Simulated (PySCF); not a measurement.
**C9H9FN2: density, localisation and related maps**

```xyz
21

C    -3.3244   -0.2515    0.6494
C    -2.5968   -0.3259   -0.6947
C    -1.1286   -0.1611   -0.5071
C    -0.3905    1.0002   -0.5935
N     0.8945    0.6537   -0.3067
C     2.0464    1.3510   -0.2399
F     1.9524    2.6673   -0.4985
C     3.2252    0.7528    0.0722
C     3.2399   -0.6341    0.3330
C     2.0884   -1.3668    0.2731
C     0.8825   -0.7301   -0.0517
N    -0.3371   -1.2056   -0.1755
H    -3.1646    0.7183    1.1161
H    -2.9479   -1.0232    1.3160
H    -4.3928   -0.3978    0.5094
H    -2.9681    0.4549   -1.3611
H    -2.7812   -1.2997   -1.1500
H    -0.6752    2.0034   -0.8342
H     4.1251    1.3417    0.1155
H     4.1772   -1.1048    0.5813
H     2.0668   -2.4255    0.4671
```

Geometry: GFN2-xTB.

Method: PySCF, PBE0/pcSseg-1, SCF density, gas phase, non-relativistic.

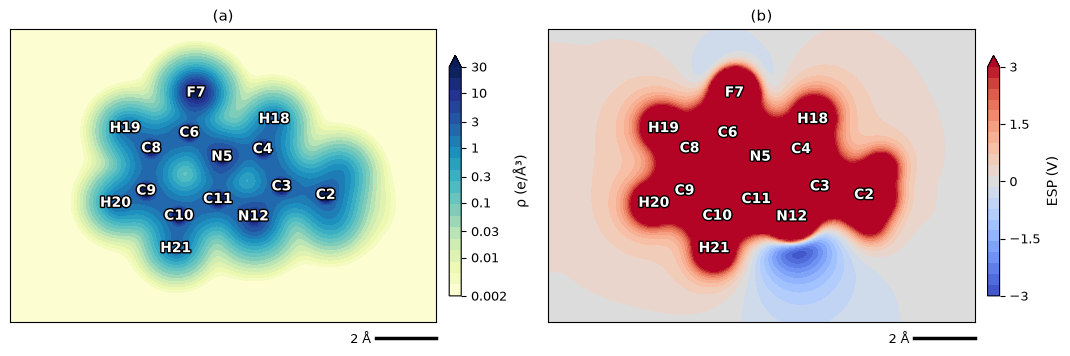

Figure 1. (a) electron density; (b) electrostatic potential on the plane of atoms F7, C6 and C8.

**Interpret the plot.**

- The section cuts through C, N, F and H sites.
- C–N (1.31 Å): ρ is about 2.6 e/Å³ halfway.
- C–F (1.34 Å): ρ at the midpoint is about 2.3 e/Å³, with its minimum of 1.8 e/Å³ about 0.5 Å from C.
- C–C (1.36 Å): ρ is about 2.2 e/Å³ halfway.
- C–H (1.07 Å): the density is about 2.1 e/Å³ at the midpoint.
- C–N (1.36 Å): ρ at the midpoint is about 2.3 e/Å³.
- In this plane, outside the dense part of the molecule, the potential is most negative (−2.9 V) near N12.

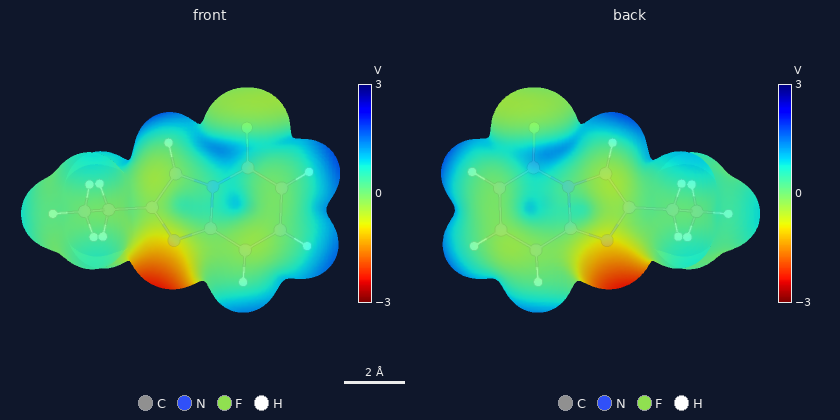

Figure 2. The molecular electrostatic potential painted on the density surface at 0.004 e/bohr³, seen from the front and from behind; the colour scale runs from red (negative) to blue (positive).

**Where is the surface potential most negative and most positive?**

The most negative region (about −2.3 V, or −53 kcal/mol for a unit charge) lies over N12, the most positive (about +1.7 V, or +39 kcal/mol for a unit charge) over H18 and H19. N12 is a likely acceptor of a hydrogen bond.

**What dipole moment does the calculation give?**

Its dipole moment is 1.57 D.

Cost: the PBE0/pcSseg-1 NMR shielding run behind this (21 atoms in its input) took 2.1 min on one thread of Arm Neoverse N1, with a peak memory of 1.1 GiB. The host was shared, so the time is rough.
